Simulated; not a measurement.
# TiO2 monolayer (1T) under uniaxial strain along a, the zigzag direction, with the width clamped, part 2 of 2

Aim: how do the optical modes of TiO2 monolayer (1T) shift and split under this strain?

DFT PBE, scalar-relativistic, plane waves, PAW; PAW set soft_1.

So far, highest optical mode at the zone centre (no LO-TO term) (cm⁻¹): step 5 (modes at rest) 618.

**6. A member of the series: uniaxial strain of +5 % along a, the zigzag direction, with the width clamped**

The cell takes a uniaxial strain of +5 % along a, the zigzag direction, with the width clamped. The cell is held, and the atoms relax in it.

Contents of input.yaml:

```yaml
crystal:
  lattice:
    - [3.1387363954, 0.0, 0.0]
    - [-1.5693681977, 2.5887861468, 0.0]
    - [0.0, 0.0, 28.308]
  atoms:
    - { symbol: Ti, position: [0.0, 0.0, 0.3532570298] }
    - { symbol: O, position: [0.3335183834, 0.6670367667, 0.3864941794] }
    - { symbol: O, position: [0.6664816166, 0.3329632333, 0.3200198802] }
  periodic: [true, true, false]
kpoints:
  mp_grid: { grid: [9, 9, 1] }
hamiltonian:
  xc: pbe
  pseudopotentials: { kind: paw, paw: { folder: soft_1 } }
scf:
  occupations: { method: fixed }
output:
  forces: true
  stress: true
  eigenvalues: true
relax:
  adjacent_minimum: "off"
  f_tol: 0.001
  max_steps: 60
```

The run is started by

```console
> dft run input.yaml --threads 4 --pin off --max-ram 16384MiB --backend cpu --events-out ev --progress --plain --runs-dir out
```

Numbers of over 12 decimals in the logs are rounded to 6 here.

Log:

```text
[...]
--- Relaxed structure (4 steps of the walk, 4 accepted, 0 SCFs on fresh bases) ---
  F+E_penalty+E_count = -3638.23790502 eV   max|allowed force component| = 2.423e-5 eV/Å
  cell:  # Å, volume = 230.0171 Å³
    - [3.1387363954, 0.0, 0.0]
    - [-1.5693681977, 2.5887861468, 0.0]
    - [0.0, 0.0, 28.308]
  atoms:
    - { symbol: Ti, position: [0.0, 0.0, 0.3532570298] }
    - { symbol: O, position: [0.333437, 0.666874, 0.386289] }
    - { symbol: O, position: [0.666563, 0.333126, 0.320225] }
[key lines of the parts left out:]
SCF converged after 5 iterations
Free energy (F): -3638.237905 eV
Fermi energy:    -8.111341 eV
P = ½ c Tr σ = -4.3298 N/m
```

Elapsed: 7.3 s, on 4 threads of Arm Neoverse V1, shared host; peak memory 0.54 GiB.

The steps of the relaxation:

| step | energy less that of the first step (eV) | largest force component (eV/Å) |
| --- | --- | --- |
| 1 | 0.0000 | 0.1046 |
| 2 | -0.0006 | 0.0127 |
| 3 | -0.0006 | 0.0029 |
| 4 | -0.0006 | 0.0000 |

The run keeps the 4 symmetry operations that it works with, so distortions that break them were not tested.

The relaxed structure:

```cif
data_structure
_symmetry_space_group_name_H-M 'P 1'
_symmetry_Int_Tables_number 1
_cell_length_a 3.1387
_cell_length_b 3.0273
_cell_length_c 28.3080
_cell_angle_alpha 90.000
_cell_angle_beta 90.000
_cell_angle_gamma 121.225
_cell_volume 230.02
loop_
_atom_site_label
_atom_site_type_symbol
_atom_site_fract_x
_atom_site_fract_y
_atom_site_fract_z
_atom_site_occupancy
Ti1 Ti 0.00000 0.00000 0.35326 1
O2 O 0.33344 0.66687 0.38629 1
O3 O 0.66656 0.33313 0.32022 1
```

This step gave:

```
gap on the k-mesh : 2.462 eV
area per atom     : 2.709 Å²
```

The largest force component left is 0.024 meV/Å.

**7. Zone-centre modes of the member: uniaxial strain of +5 % along a, the zigzag direction, with the width clamped**

The zone-centre modes follow for uniaxial strain of +5 % along a, the zigzag direction, with the width clamped.

input.yaml, the sections that differ from step 6:

```yaml
crystal:
  lattice:
    - [3.1387363954, 0.0, 0.0]
    - [-1.5693681977, 2.5887861468, 0.0]
    - [0.0, 0.0, 28.308]
  atoms:
    - { symbol: Ti, position: [0.0, 0.0, 0.3532570298] }
    - { symbol: O, position: [0.3334371758, 0.6668743516, 0.3862890842] }
    - { symbol: O, position: [0.6665628242, 0.3331256484, 0.3202249754] }
  periodic: [true, true, false]
output:
  eigenvalues: true
phonons:
  method: dfpt
# kpoints, hamiltonian, scf: as in step 6
# relax: removed
```

Log:

```text
[...]
Crystal: 3 atoms, lattice volume = 230.017 Å³
Basis set: ecut = 420 eV, 4427 PW (Γ), exchange–correlation on 48×48×384 points (8 copies of the dense FFT grid, shifted against one another)
Bands: 16, of which v1, the nominal top of the filled ones, is band 12 counted from 1 (11 counted from 0)
Symmetry: 4 space group operations
k-points: 25 of 81 (irreducible under 2 space group operations, time reversal used)
[...]
SCF iter   1: F=—  HF=-3643.016565 eV  |F-HF|=—  |Δ(HF+E_count)|=         —  Δρ=8.95e-2  dr2=1.98e1  ethr=3.10e-3  ⟨swp⟩=6.4  Hψ=2324  notcnv=0  defer=44
[...]
SCF iter  15: F=-3638.237905 eV  HF=-3638.237905 eV  |F-HF|=5.91e-12  |Δ(HF+E_count)|=   2.13e-9  Δρ=1.97e-7  dr2=4.86e-11  ethr=1.00e-12  ⟨swp⟩=15.9  Hψ=4463  notcnv=0
SCF 1 converged in 15 iterations: F = -3638.237905 eV  dr2 = 4.86e-11
[...]
SCF converged after 15 iterations
Free energy (F): -3638.237905 eV
[...]
Internal energy: -3638.237905 eV  (E = F + TS)
E sigma→0 (E₀):  -3638.237905 eV
Fermi energy:    -8.111349 eV
[...]
--- Band table (eV; the first three rows and the last of 25) ---
  k-point 0: bands = [... 8 lower, -11.5405, -8.7192, -8.4384, -8.2383, -5.6490, -5.4991, -3.9179, -1.5841]
  k-point 1: bands = [... 8 lower, -11.3851, -8.8189, -8.7191, -8.4769, -5.3553, -5.3466, -3.9717, -1.7526]
  k-point 2: bands = [... 8 lower, -11.0378, -9.8329, -9.2294, -8.1318, -5.1357, -4.8575, -4.1750, -2.2738]
  k-point 24: bands = [... 8 lower, -10.6925, -9.8726, -9.6658, -8.3047, -4.9538, -4.8327, -4.4056, -2.6449]
[...]
ASR residual: 3.049e-4 → 0.000e0 eV/Å²; symmetrization residual: 3.731e-6 eV/Å²
[...]
ASR residual per site (eV/Å²): 3.05e-4 2.43e-5 1.96e-5
  Γ frequencies (cm⁻¹): -185.99 -73.66 0.00 0.00 0.00 445.74 480.81 556.03 588.71
[...]
```

It took 27 s on 4 threads; peak memory 0.8 GiB.

Numbers from this step:

- sum-rule residual before enforcement: 3.05e-4 eV/Å²
- point group: 2/m
- highest optical mode at the zone centre (no LO-TO term): 588.7 cm⁻¹
- lowest optical zone-centre mode: -186.0 cm⁻¹

Without the LO-TO term. Patterns of degenerate modes are one choice out of their space. Modes at Γ, with each element's share of the kinetic energy (negative means imaginary):

```
mode  frequency (cm⁻¹)  symmetry  Ti %  O %
   1            -186.0        Au    40   60
   2             -73.7        Bu    40   60
   3               0.0  acoustic    60   40
   4               0.0  acoustic    60   40
   5               0.0  acoustic    60   40
   6             445.7        Bg     0  100
   7             480.8        Ag     0  100
   8             556.0        Ag     0  100
   9             588.7        Bu    40   60
```

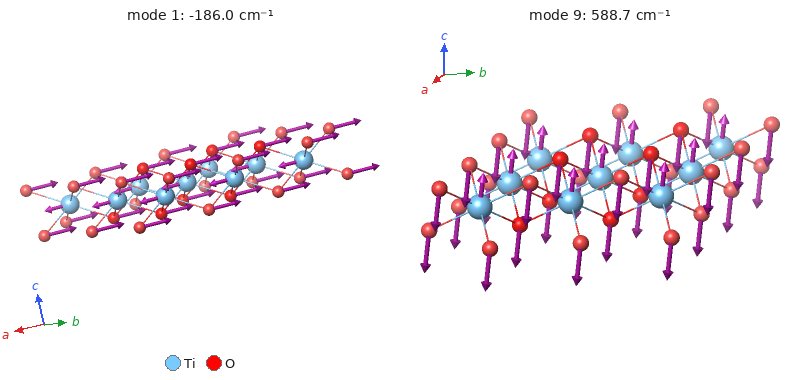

Displacement patterns of modes 1 and 9 at Γ; arrows are exaggerated. 2×2×1 cells are drawn. Some periodic images of atoms are drawn too.

The lowest optical mode is imaginary, 186.0i cm⁻¹, so the energy falls along it, and the highest lies at 588.7 cm⁻¹.

For the highest optical mode at the zone centre (no LO-TO term), step 5 gave 618 cm⁻¹; this run, with strain 5 %, gives 589 cm⁻¹ (-5 %).

**8. Relaxation of a member: uniaxial strain of -3 % along a, the zigzag direction, with the width clamped**

The cell takes a uniaxial strain of -3 % along a, the zigzag direction, with the width clamped. The cell is held, and the atoms relax in it.

input.yaml, the sections that differ from step 7:

```yaml
crystal:
  lattice:
    - [2.8995945746, 0.0, 0.0]
    - [-1.4497972873, 2.5887861468, 0.0]
    - [0.0, 0.0, 28.308]
  atoms:
    - { symbol: Ti, position: [0.0, 0.0, 0.3532570298] }
    - { symbol: O, position: [0.3329048748, 0.6658097496, 0.3877904679] }
    - { symbol: O, position: [0.6670951252, 0.3341902504, 0.3187235917] }
  periodic: [true, true, false]
output:
  forces: true
  stress: true
  eigenvalues: true
relax:
  adjacent_minimum: "off"
  f_tol: 0.001
  max_steps: 60
# kpoints, hamiltonian, scf: as in step 7
# phonons: removed
```

Log:

```text
[...]
Crystal: 3 atoms, lattice volume = 212.492 Å³
Basis set: ecut = 420 eV, 4099 PW (Γ), exchange–correlation on 40×40×384 points (8 copies of the dense FFT grid, shifted against one another)
Bands: 16, of which v1, the nominal top of the filled ones, is band 12 counted from 1 (11 counted from 0)
Symmetry: 4 space group operations
[...]
--- Relaxed structure (4 steps of the walk, 4 accepted, 0 SCFs on fresh bases) ---
  F+E_penalty+E_count = -3638.28795247 eV   max|allowed force component| = 3.926e-5 eV/Å
  cell:  # Å, volume = 212.4920 Å³
    - [2.8995945746, 0.0, 0.0]
    - [-1.4497972873, 2.5887861468, 0.0]
    - [0.0, 0.0, 28.308]
  atoms:
    - { symbol: Ti, position: [0.0, 0.0, 0.353257] }
    - { symbol: O, position: [0.332595, 0.665191, 0.388017] }
    - { symbol: O, position: [0.667405, 0.334809, 0.318497] }
[key lines of the parts left out:]
SCF converged after 5 iterations
Free energy (F): -3638.287952 eV
Fermi energy:    -8.435946 eV
P = ½ c Tr σ = 3.2944 N/m
```

Run time: 7.2 s. Hardware: 4 threads; peak memory 0.5 GiB; 27 s of CPU time.

The steps of the relaxation:

| step | energy less that of the first step (eV) | largest force component (eV/Å) |
| --- | --- | --- |
| 1 | 0.0000 | 0.1331 |
| 2 | -0.0008 | 0.0280 |
| 3 | -0.0009 | 0.0047 |
| 4 | -0.0009 | 0.0000 |

The run keeps the 4 symmetry operations that it works with, so distortions that break them were not tested.

The relaxed structure:

```cif
data_structure
_symmetry_space_group_name_H-M 'P 1'
_symmetry_Int_Tables_number 1
_cell_length_a 2.8996
_cell_length_b 2.9671
_cell_length_c 28.3080
_cell_angle_alpha 90.000
_cell_angle_beta 90.000
_cell_angle_gamma 119.250
_cell_volume 212.49
loop_
_atom_site_label
_atom_site_type_symbol
_atom_site_fract_x
_atom_site_fract_y
_atom_site_fract_z
_atom_site_occupancy
Ti1 Ti 0.00000 0.00000 0.35326 1
O2 O 0.33260 0.66519 0.38802 1
O3 O 0.66740 0.33481 0.31850 1
```

This step gave:

- gap on the k-mesh: 2.785 eV
- area per atom: 2.502 Å²

The largest force component left is 0.039 meV/Å.

**9. Modes of this member: uniaxial strain of -3 % along a, the zigzag direction, with the width clamped**

The zone-centre modes follow for uniaxial strain of -3 % along a, the zigzag direction, with the width clamped.

input.yaml, the sections that differ from step 8:

```yaml
crystal:
  lattice:
    - [2.8995945746, 0.0, 0.0]
    - [-1.4497972873, 2.5887861468, 0.0]
    - [0.0, 0.0, 28.308]
  atoms:
    - { symbol: Ti, position: [0.0, 0.0, 0.3532570298] }
    - { symbol: O, position: [0.3325953367, 0.6651906733, 0.3880166379] }
    - { symbol: O, position: [0.6674046633, 0.3348093267, 0.3184974217] }
  periodic: [true, true, false]
output:
  eigenvalues: true
phonons:
  method: dfpt
# kpoints, hamiltonian, scf: as in step 8
# relax: removed
```

Log:

```text
[...]
Crystal: 3 atoms, lattice volume = 212.492 Å³
Basis set: ecut = 420 eV, 4099 PW (Γ), exchange–correlation on 40×40×384 points (8 copies of the dense FFT grid, shifted against one another)
Bands: 16, of which v1, the nominal top of the filled ones, is band 12 counted from 1 (11 counted from 0)
Symmetry: 4 space group operations
[...]
k-point 2: bands = [... 8 lower, -11.4624, -10.3170, -9.1270, -8.4876, -5.3058, -4.7683, -4.0378, -2.3356]
  k-point 24: bands = [... 8 lower, -10.9096, -10.3283, -10.1182, -8.7689, -4.9556, -4.5380, -4.2033, -2.0665]
[...]
ASR residual: 1.811e-4 → 0.000e0 eV/Å²; symmetrization residual: 4.298e-6 eV/Å²
[...]
ASR residual per site (eV/Å²): 1.81e-4 6.80e-5 7.10e-5
  Γ frequencies (cm⁻¹): 0.00 0.00 0.00 143.00 191.08 479.18 498.16 591.66 639.71
[...]
[key lines of the parts left out:]
SCF converged after 14 iterations
Free energy (F): -3638.287952 eV
Fermi energy:    -8.435944 eV
```

It took 25 s on 4 threads; peak memory 0.7 GiB; 93 s of CPU time.

Numbers from this step:

| Quantity | Value |
| --- | --- |
| sum-rule residual before enforcement | 1.81e-4 eV/Å² |
| highest optical mode at the zone centre (no LO-TO term) | 639.7 cm⁻¹ |
| lowest optical zone-centre mode | 143 cm⁻¹ |

Without the LO-TO term. Patterns of degenerate modes are one choice out of their space. The modes at Γ (shares of kinetic energy by element, %):

```csv
mode,frequency (cm⁻¹),symmetry,Ti %,O %
1,0.0,acoustic,60,40
2,0.0,acoustic,60,40
3,0.0,acoustic,60,40
4,143.0,Bu,40,60
5,191.1,Au,40,60
6,479.2,Ag,0,100
7,498.2,Bg,0,100
8,591.7,Ag,0,100
9,639.7,Bu,40,60
```

The lowest optical mode is real, 143 cm⁻¹, and the highest lies at 639.7 cm⁻¹.

For the highest optical mode at the zone centre (no LO-TO term), step 5 gave 618 cm⁻¹; this run, with strain -3 %, gives 640 cm⁻¹ (+4 %).

**10. The series together**

The members are set side by side, also those not shown above.

Energies are extrapolated to zero smearing, and E0 is that at rest; imaginary frequencies occur in the series; the cell is clamped and the atoms are relaxed. State of the crystal along the series:

```csv
strain (%),E - E0 (meV/atom),gap on mesh (eV)
-3,12.58,2.785
-2,5.467,2.783
-1,1.311,2.77
0,0,2.752
1,1.27,2.686
2,5.008,2.625
3,11,2.566
4,19.16,2.513
5,29.26,2.462
```

Optical modes are counted from below at rest and tracked from member to member by their patterns, and modes that stay within 0.3 cm⁻¹ of each other stand once; labels, where given, are those at rest, then, where named, those of the strained cell; imaginary frequencies occur in the series; the cell is clamped and the atoms are relaxed. Optical modes along the series:

```csv
strain (%),optical mode 1 Eu to Au single part (cm⁻¹),optical mode 2 Eu to Bu single part (cm⁻¹),optical mode 3 Eg to Bg single part (cm⁻¹),optical mode 4 Eg to Ag single part (cm⁻¹),optical mode 5 A1g to Ag (cm⁻¹),optical mode 6 A2u to Bu (cm⁻¹)
-3,191.1,143,498.2,479.2,591.7,639.7
-2,170.3,134.3,492.6,479.6,586.8,632
-1,144.5,123.7,486.7,480.1,582,624.6
0,110.9,110.9,480.4,480.4,577.3,617.6
1,57.88,95.16,473.9,480.8,572.7,611
2,-76.79,74.93,467.1,481,568.2,604.7
3,-123.8,44.53,460.1,481.1,563.9,599
4,-157.9,-41.09,453,481.1,559.8,593.6
5,-186,-73.66,445.7,480.8,556,588.7
```

Value and slope at zero strain of a cubic (a lower polynomial where under five rows exist) through the rows within 2 % of rest. Slopes at rest:

```
                               mode  frequency (cm⁻¹)  shift per percent of strain (cm⁻¹)
optical mode 3 Eg to Bg single part             480.4                               -6.41
optical mode 4 Eg to Ag single part             480.4                                0.36
           optical mode 5 A1g to Ag             577.3                               -4.69
           optical mode 6 A2u to Bu             617.6                               -6.84
```

**11. Outcome**

```json
{"members": "9", "highest optical mode at the zone centre (no LO-TO term), at rest": "617.6 cm⁻¹", "optical mode 3 Eg to Bg single part, shift per percent": "-6.41 cm⁻¹", "optical mode 4 Eg to Ag single part, shift per percent": "0.36 cm⁻¹", "optical mode 5 A1g to Ag, shift per percent": "-4.69 cm⁻¹", "optical mode 6 A2u to Bu, shift per percent": "-6.84 cm⁻¹"}
```

In words: The strain lowers the symmetry: the level at 480.4 cm⁻¹ splits, into 445.7 and 480.8 cm⁻¹ at +5 %. The fastest shift in the table of slopes is -6.8 cm⁻¹ for each percent (optical mode 6 A2u to Bu). The width is clamped, so the contraction across the strain that a free sheet shows is left out. A mode is imaginary at strain (%) 2, 3, 4 and 5, where this structure is not a minimum. These are harmonic frequencies at zero temperature: anharmonic shifts, linewidths and thermal expansion are left out. The starting cell was built on a prototype and not taken from a measurement. Only the zone centre was solved, so an instability at another wavevector cannot show here. In a sheet the LO-TO splitting vanishes at the zone centre, so no such term is missing here.

[Logs are printed without paths, hosts, clocks, repeated set-up lines and the standing remarks that a program may print on its own settings, such as how far it seeks lower states.]

[Hosts, paths, dates, database ids (printed as entryN), source tags and the programs' standing remarks are cut or masked in the printed files.]
